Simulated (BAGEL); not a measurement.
# CH6BClP− (SMILES C[BH-](P)Cl): B3LYP/6-31G(d) (density fitting with qzvpp-jkfit, spherical functions)

What is the energy change on altering one bond length of CH6BClP− at B3LYP/6-31G* (density fitting with qzvpp-jkfit, spherical functions)? 

The results are computed with BAGEL 1.2.2.

3 further runs of the same task are left out: 3 set aside as unsound or not needed.

## (1) The system as given

The species is CH6BClP− (10 atoms), meant as a singlet with charge -1. SMILES: `C[BH-](P)Cl`. The coordinates come from a GFN2-xTB relaxation. This is one conformer, not always the lowest.

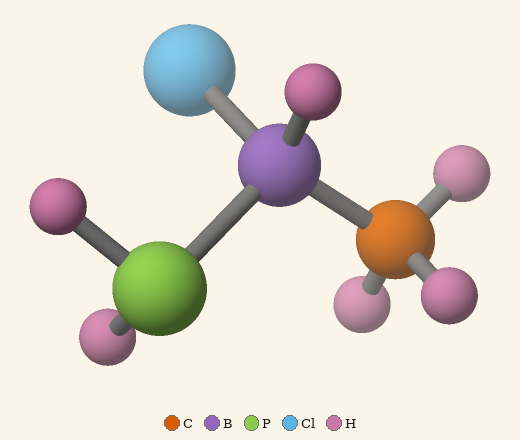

The structure, seen from a chosen angle (carbon orange, boron purple, phosphorus green, chlorine blue, hydrogen pink).

## (2) The energy at B3LYP/6-31G(d) (density fitting with qzvpp-jkfit, spherical functions)

calc.json

```json
{ "bagel" : [

{
  "title" : "molecule",
  "basis" : "6-31gs.json",
  "df_basis" : "qzvpp-jkfit",
  "angstrom" : true,
  "geometry" : [
    { "atom" : "C", "xyz" : [   -0.819450,    1.077480,    0.088300 ] },
    { "atom" : "B", "xyz" : [   -0.101960,   -0.323650,    0.492500 ] },
    { "atom" : "P", "xyz" : [    1.736050,   -0.420550,   -0.283180 ] },
    { "atom" : "Cl", "xyz" : [   -1.114920,   -1.752930,   -0.198700 ] },
    { "atom" : "H", "xyz" : [   -1.829650,    1.146590,    0.497230 ] },
    { "atom" : "H", "xyz" : [   -0.898270,    1.205430,   -0.993030 ] },
    { "atom" : "H", "xyz" : [   -0.250550,    1.926000,    0.475120 ] },
    { "atom" : "H", "xyz" : [   -0.009190,   -0.501850,    1.677500 ] },
    { "atom" : "H", "xyz" : [    1.372840,   -0.572510,   -1.608220 ] },
    { "atom" : "H", "xyz" : [    1.915100,   -1.784010,   -0.147520 ] }
  ]
},
{
  "title" : "ks",
  "xc_func" : "b3lyp",
  "charge" : -1
},
{
  "title" : "print",
  "file" : "orbitals.molden",
  "orbitals" : true
}

]}
```

The basis set 6-31G* is read from a file made from the Basis Set Exchange's data (not shown).

Command:

```bash
$ BAGEL_NUM_THREADS=1 BAGEL calc.json > calc.out
```

Standard output:

```text
* using 1 threads per process

  ===============================================================
  ===============================================================

  *** Geometry ***

  { "atom" : "C", "xyz" : [     -1.548536,      2.036142,      0.166863 ] },
  { "atom" : "B", "xyz" : [     -0.192676,     -0.611610,      0.930690 ] },
  { "atom" : "P", "xyz" : [      3.280659,     -0.794724,     -0.535133 ] },
  { "atom" : "Cl", "xyz" : [     -2.106893,     -3.312558,     -0.375489 ] },
  { "atom" : "H", "xyz" : [     -3.457537,      2.166741,      0.939629 ] },
  { "atom" : "H", "xyz" : [     -1.697484,      2.277933,     -1.876555 ] },
  { "atom" : "H", "xyz" : [     -0.473471,      3.639613,      0.897847 ] },
  { "atom" : "H", "xyz" : [     -0.017367,     -0.948359,      3.170016 ] },
  { "atom" : "H", "xyz" : [      2.594292,     -1.081887,     -3.039095 ] },
  { "atom" : "H", "xyz" : [      3.619015,     -3.371290,     -0.278772 ] },

  Number of auxiliary basis functions:      514

  Since a DF basis is specified, we compute 2- and 3-index integrals:
    o Being stored without compression. Storage requirement is 0.024 GB

  Number of basis functions:       76
  Number of electrons      :       49

    * METHOD: MOLECULE                             0.26

  *** Kohn-Sham DFT ***

    * Removing 19957 points whose weight is below 1.00e-10
    * Grid points: 129103

  === Nuclear Repulsion ===
   192.8461266141

       - DIIS with orbital gradients will be used.

  === KS iteration (b3lyp / 6-31gs.json) ===
      0       -809.20193551          0.12013942           0.42
      1       -681.58995251          0.23982100           0.40
      2       -756.82195524          0.08942599           0.40
      3       -829.33851576          0.15808896           0.40
      4       -839.17965886          0.12493311           0.40
      5       -841.16443061          0.11838509           0.39
      6       -841.45627671          0.11925946           0.40
      7       -841.31329885          0.11875815           0.40
      8       -789.34359612          0.12272796           0.40
      9       -850.13192745          0.11481168           0.40
     10       -860.02895444          0.07433865           0.40
     11       -867.98225822          0.01640429           0.40
     12       -868.15909596          0.00914421           0.40
     13       -868.19028773          0.00543678           0.40
     14       -868.20464669          0.00081274           0.40
     15       -868.20504426          0.00024527           0.40
     16       -868.20507380          0.00006680           0.40
     17       -868.20507684          0.00000953           0.40
     18       -868.20507692          0.00000163           0.40
     19       -868.20507692          0.00000096           0.40
     20       -868.20507692          0.00000018           0.40
     21       -868.20507692          0.00000005           0.40
     22       -868.20507692          0.00000002           0.40
     23       -868.20507692          0.00000001           0.40
    * SCF iteration converged.

    * Permanent dipole moment:
           (    0.178436,    -0.136616,     0.299286) a.u.

    * METHOD: KS                                  10.27

    * METHOD: PRINT                                0.01

  ===============================================================
```

Run time: 11 s. Hardware: 1 thread of Arm Neoverse V2, shared host; peak memory 0.49 GiB.

## (3) The distorted shape

job.json

```json
{ "bagel": [

{
  "title": "molecule",
  "basis": "6-31gs.json",
  "df_basis": "qzvpp-jkfit",
  "angstrom": "true",
  "geometry": [
    { "atom": "C", "xyz": [   -0.011320,    1.022194,   -0.238832 ] },
    { "atom": "B", "xyz": [    0.706170,   -0.378936,    0.165368 ] },
    { "atom": "P", "xyz": [    2.544180,   -0.475836,   -0.610312 ] },
    { "atom": "Cl", "xyz": [   -0.306790,   -1.808216,   -0.525832 ] },
    { "atom": "H", "xyz": [   -1.829650,    1.146590,    0.497230 ] },
    { "atom": "H", "xyz": [   -0.090140,    1.150144,   -1.320162 ] },
    { "atom": "H", "xyz": [    0.557580,    1.870714,    0.147988 ] },
    { "atom": "H", "xyz": [    0.798940,   -0.557136,    1.350368 ] },
    { "atom": "H", "xyz": [    2.180970,   -0.627796,   -1.935352 ] },
    { "atom": "H", "xyz": [    2.723230,   -1.839296,   -0.474652 ] }
  ]
},
{ "title": "ks", "xc_func": "b3lyp", "charge": -1 },
{ "title": "print", "file": "orbitals.molden", "orbitals": "true" }

]}
```

The basis set 6-31G* is read from a file made from the Basis Set Exchange's data (not shown).

Command:

```bash
$ BAGEL_NUM_THREADS=1 BAGEL job.json > job.out
```

Standard output:

```text
* using 1 threads per process

  ===============================================================
  ===============================================================

  *** Geometry ***

  { "atom" : "C", "xyz" : [     -0.021392,      1.931667,     -0.451327 ] },
  { "atom" : "B", "xyz" : [      1.334468,     -0.716085,      0.312500 ] },
  { "atom" : "P", "xyz" : [      4.807803,     -0.899200,     -1.153323 ] },
  { "atom" : "Cl", "xyz" : [     -0.579749,     -3.417033,     -0.993678 ] },
  { "atom" : "H", "xyz" : [     -3.457537,      2.166741,      0.939629 ] },
  { "atom" : "H", "xyz" : [     -0.170340,      2.173457,     -2.494745 ] },
  { "atom" : "H", "xyz" : [      1.053673,      3.535137,      0.279657 ] },
  { "atom" : "H", "xyz" : [      1.509778,     -1.052834,      2.551826 ] },
  { "atom" : "H", "xyz" : [      4.121436,     -1.186363,     -3.657285 ] },
  { "atom" : "H", "xyz" : [      5.146159,     -3.475766,     -0.896962 ] },

  Number of auxiliary basis functions:      514

  Since a DF basis is specified, we compute 2- and 3-index integrals:
    o Being stored without compression. Storage requirement is 0.024 GB

  Number of basis functions:       76
  Number of electrons      :       49

    * METHOD: MOLECULE                             0.26

  *** Kohn-Sham DFT ***

    * Removing 19108 points whose weight is below 1.00e-10
    * Grid points: 129952

  === Nuclear Repulsion ===
   190.3388316664

       - DIIS with orbital gradients will be used.

  === KS iteration (b3lyp / 6-31gs.json) ===
      0       -810.00131260          0.11736199           0.43
      1       -689.56315963          0.25301033           0.40
      2       -758.18818948          0.08844472           0.40
      3       -826.79765938          0.16993367           0.40
      4       -838.68626323          0.12574994           0.40
      5       -841.61707140          0.11492250           0.40
      6       -843.82399219          0.11010669           0.40
      7       -843.24359028          0.11077159           0.40
      8       -790.23249461          0.11912900           0.40
      9       -849.30640139          0.12126009           0.40
     10       -856.36861656          0.09015670           0.40
     11       -862.42967216          0.06095966           0.40
     12       -867.96850686          0.01365699           0.40
     13       -867.92419961          0.01563293           0.40
     14       -868.08864197          0.00241019           0.40
     15       -868.09148944          0.00062391           0.40
     16       -868.09173011          0.00026431           0.40
     17       -868.09176814          0.00006104           0.40
     18       -868.09177034          0.00001379           0.40
     19       -868.09177043          0.00000614           0.39
     20       -868.09177046          0.00000349           0.40
     21       -868.09177046          0.00000030           0.40
     22       -868.09177046          0.00000013           0.40
     23       -868.09177046          0.00000006           0.40
     24       -868.09177046          0.00000001           0.40
     25       -868.09177046          0.00000001           0.40
    * SCF iteration converged.

    * Permanent dipole moment:
           (   -0.675042,     0.111773,     0.589199) a.u.

    * METHOD: KS                                  11.09

    * METHOD: PRINT                                0.01

  ===============================================================
```

Wall time 12 s (1 thread of Arm Neoverse V2, shared host); peak memory 0.49 GiB.

## (4) What came out

At B3LYP/6-31G* (density fitting with qzvpp-jkfit, spherical functions):

| quantity | value |
| --- | --- |
| first shape: total energy | -868.20508 Eh |
| first shape: HOMO energy | -0.97 eV |
| first shape: LUMO energy | 6.14 eV |
| first shape: HOMO–LUMO gap (to an unbound level, set by the basis) | 7.11 eV |
| distorted shape: total energy | -868.09177 Eh |
| distorted shape: HOMO energy | -1.32 eV |
| distorted shape: LUMO energy | 3.20 eV |
| distorted shape: HOMO–LUMO gap (to an unbound level, set by the basis) | 4.53 eV |
| energy change with the C1–H5 bond stretched from 1.092 to 1.966 Å | 3.083 eV |

With the C1–H5 bond stretched from 1.092 to 1.966 Å the energy rises by 3.08 eV (71 kcal/mol). The first shape isn't relaxed at this level, so the change isn't measured from a minimum.
